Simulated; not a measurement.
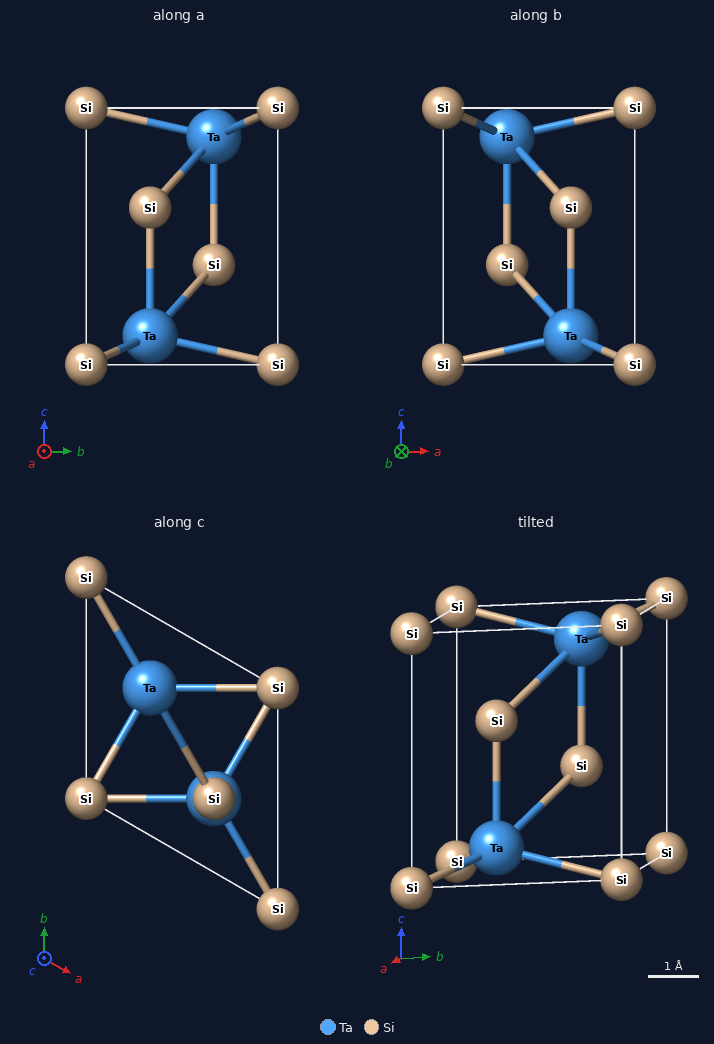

Shown here is a ball-and-stick view of the crystal, taken along the a axis, along the b axis, along the c axis and slightly off an axis. One conventional unit cell is framed, with atoms on its boundary repeated.

Lattice parameters: a = 4.4778 Å, b = 4.4778 Å, c = 5.1979 Å, α = 90.000°, β = 90.000°, γ = 120.000°.

### Record the structure as a CIF with its space group and independent sites, with free fractional coordinates to two decimals.

```cif
data_structure
_symmetry_space_group_name_H-M 'P -3 m 1'
_symmetry_Int_Tables_number 164
_cell_length_a 4.4778
_cell_length_b 4.4778
_cell_length_c 5.1979
_cell_angle_alpha 90.000
_cell_angle_beta 90.000
_cell_angle_gamma 120.000
_cell_volume 90.26
loop_
_atom_site_label
_atom_site_type_symbol
_atom_site_symmetry_multiplicity
_atom_site_Wyckoff_symbol
_atom_site_fract_x
_atom_site_fract_y
_atom_site_fract_z
_atom_site_occupancy
Ta1 Ta 2 d 0.6667 0.3333 0.11 1
Si1 Si 1 a 0.00 0.00 0.00 1
Si2 Si 2 d 0.6667 0.3333 0.61 1
```

The structure was taken from a structure type filled with these elements by a generator (whether the compound takes this form wasn't checked). Earlier steps of the study may have refined or changed the cell and positions. A calculation with the program used it as input.

Cost: the PBE single point behind this (10 atoms in its input) needed 18 s (wall time) on one thread of Arm Neoverse V2, with a peak memory of 0.52 GiB. Launch command: `dft run input.yaml --threads 1 --pin off --max-ram 2560MiB --backend cpu --events-out ev --progress --plain --runs-dir out`. The host was shared, and the program was a development build.
